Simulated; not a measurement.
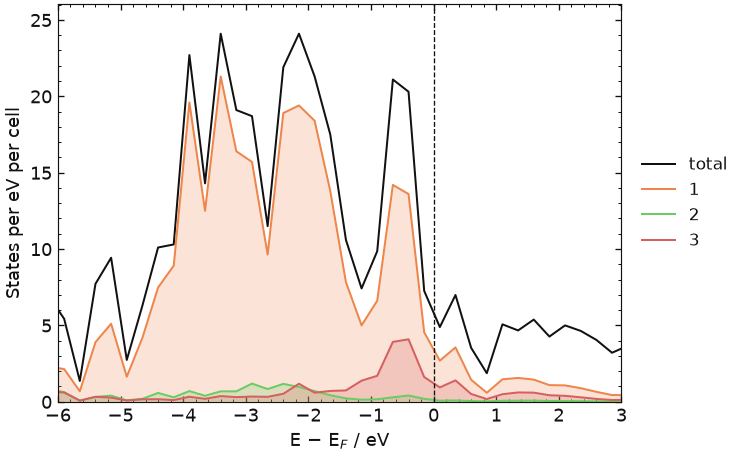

Density of states. Energies are counted from the Fermi level. The partial curves are projected on Löwdin-orthogonalised atomic shells.

Structure: Zn₂PdPt₄, space group Fd-3m (No. 227), 14 atoms in the cell; a = 6.75 Å, b = 6.75 Å, c = 6.75 Å, α = 60.00°, β = 60.00°, γ = 60.00°.

Method: DFT with r2SCAN, PAW plane waves, no spin polarisation, 6×6×6 k mesh, 500 eV cutoff, Fermi-Dirac smearing of 0.1 eV.

Assign each number in the legend. The candidates: Pd 4d, Pt 5d, Zn 3d.

Answer. 1 is Pt 5d; 2 is Zn 3d; 3 is Pd 4d.

Metal or insulator, and how many states lie at the Fermi level?

Answer. It is a metal. The density of states at the Fermi level isn't well fixed here: it changes fast, and within 0.3 eV it runs from 4.9 to 15 per eV and cell.

The structure was built from a prototype or by substitution, so it need not be a known phase. The atoms aren't at rest in this cell (largest force 11.3 eV/Å), so the relaxed material can differ. The cell is at 62 GPa in this functional. Spin-orbit coupling is left out, which matters for Pt.

Run time: the run behind this (14 atoms in its input) needed 3.4 min of wall time on one thread (processor not recorded). The program was a development build.
